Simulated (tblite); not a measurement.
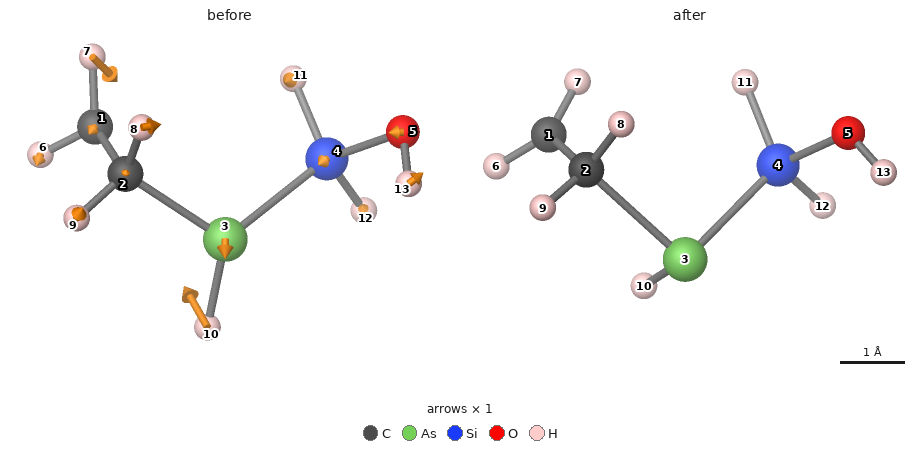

The structure of C$_{2}$H$_{8}$AsOSi (multiplicity 2) before (left) and after (right) a relaxation, at one scale. The orange arrows give the displacements, at their true length.

A ball-and-stick model, seen at a tilt.

Computed with GFN2-xTB geometry optimisation, gas phase in tblite. 

> What changed between the two?

H10 moves most after the best rigid fit: 0.93 Å. Largest moves by element: H 0.93 Å, As 0.33 Å, O 0.24 Å, Si 0.23 Å, C 0.19 Å. Some distances before and after: C2–As3 1.951 → 2.150 Å, C1–C2 1.504 → 1.416 Å, Si4–O5 1.721 → 1.636 Å, O5–H13 0.994 → 0.953 Å. Among the angles between lasting bonds that change: C2–As3–H10 116.0° → 93.7°, Si4–As3–H10 115.3° → 93.4°, Si4–O5–H13 104.5° → 121.4°. After 103 geometry steps the energy has fallen by 32.7 kcal/mol. The run took 0.84 s on 1 thread of Arm Neoverse N1, on a shared host.
